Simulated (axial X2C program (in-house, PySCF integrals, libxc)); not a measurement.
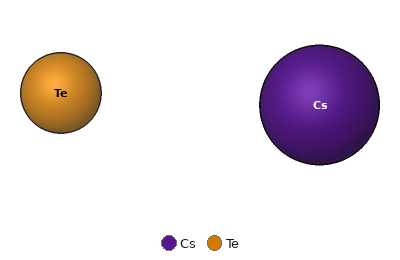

*The molecule at the reference distance of 4.011 Å.*

# Relativistic diatomic calculation for CsTe⁺

- system: CsTe⁺, single determinant with Ω = 2 (not the lowest found). The distance is the PBE0 minimum at charge 1.
- method: expectation values, HF and Kohn-Sham, two-component X2C with atomic mean-field Coulomb and Gaunt terms, Cs dyall-cv3z, Te dyall-cv3z (cores contracted) (axial X2C program (in-house, PySCF integrals, libxc))

## Input
```
{"zs": [55, 52], "q": 1, "bas": ["dyall-cv3z", "dyall-cv3z"], "r0": 3.37, "levels": ["PBE0", "HF", "TPSSh", "PBE50", "r2SCAN"], "nst": 2}
```

The line is the task of a batch: nuclear charges, charge, bases, the levels to run, a first guess of the distance and further settings. This report covers the levels named above. The log is that of the reference distance, started from orbitals converged before.

The run was one of a batch that the task file lists, launched with:
```bash
python <driver script> task.json out
```

## Output
```
two-component X2C + atomic mean field  PBE0
basis functions 266  fitting functions 1343  grid points 5810
iter        total energy     max residual
   1     -14573.073377019     6.87e-05
   2     -14573.073377020     4.17e-05
   3     -14573.073377034     5.23e-06
   4     -14573.073377034     1.89e-06
converged
one-electron -20684.66082462  Coulomb 6114.33246064  exact exchange -91.46864573  xc functional -279.62003204  nuclear repulsion 377.32406463  atomic mean-field constant -8.98039992
```

## Expectation values by level of theory

```tsv
quantity	PBE0	HF	TPSSh	PBE50	r2SCAN
effective field for an electron dipole moment (GV/cm)	2.99	3.05	3.33	2.90	4.08
field gradient at the first nucleus (a.u.)	−0.0869	−0.152	−0.0823	−0.0874	−0.0861
field gradient at the second nucleus (a.u.)	5.58	5.26	5.98	5.35	6.63
A∥/gI, first nucleus (MHz)	32.1	25.3	31.7	28.8	37.0
A∥/gI, second nucleus (MHz)	515	439	538	501	588
```

Each column comes from one determinant with 2 or more unpaired spinors, which can mix states, in a basis with contracted cores. The spread over the levels shows only part of the uncertainty.

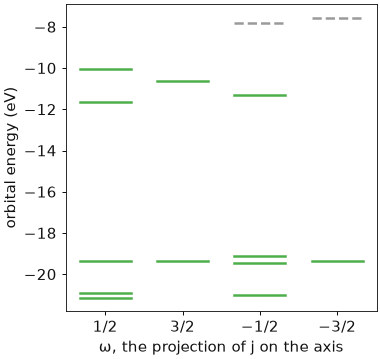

*Orbital energies (PBE0) near the frontier at 4.01 Å, filled (solid) and empty (dashed).*

The highest filled spinor (1/2; 97 % Te p) lies at −10.02 eV, the lowest empty one (−1/2; 89 % Te p, 4 % Cs d) at −7.83 eV.

## Key numbers

| quantity | value |
| --- | --- |
| outcome | converged |
| hardware | 1 thread of Arm Neoverse N1, 98 GiB of memory available, shared host |
| wall time | 18 s |
| peak memory | 0.63 GiB |
